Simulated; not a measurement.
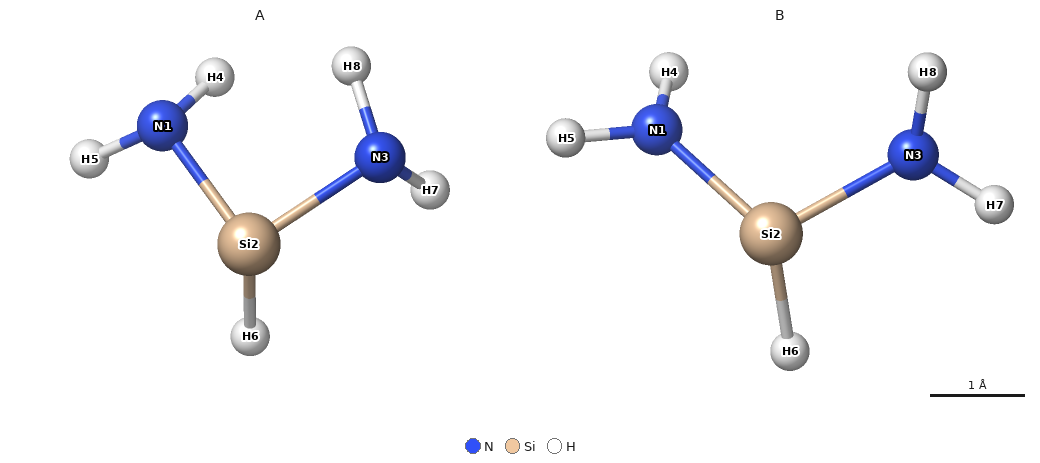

Two geometries of SiN$_{2}$H$_{5}$ (multiplicity 2), drawn at one scale. One is the start of a relaxation, the other its converged end. The picture is a ball-and-stick view, seen face on.

All numbers below come from UKS B3LYP/def2-SVP. Set-up: collinear spin; force threshold 0.015 eV/Å; at most 40 steps.

Which one is relaxed?

Answer. Structure B is the relaxed one. The run was meant to prepare an end point of a later path (torsion) calculation, from a guessed geometry; whether the relaxed structure still is that end point isn't judged here. Over 12 accepted moves (14 points after the start) the energy falls by 175.0 kJ/mol. Largest force component: 5 eV/Å at the start, 0.0071 eV/Å at the end. The line search rejected the trial steps at points 7, 8 of the run, counted from 0. H4 moves most after the best rigid fit: 0.89 Å. By element the largest moves are H 0.89 Å, N 0.43 Å, Si 0.32 Å. Near-neighbour distances that change, for instance: N1–Si2 1.639 → 1.732 Å, Si2–N3 1.684 → 1.742 Å, N3–H8 1.074 → 1.017 Å, N1–H5 1.069 → 1.013 Å. Bond angles that change, for instance: Si2–N1–H4 105.7° → 122.6°, N1–Si2–N3 90.8° → 105.7°, Si2–N1–H5 109.6° → 122.5°. Cost: 49 s on 1 thread of Arm Neoverse V1 (shared host), peak memory 0.16 GiB.
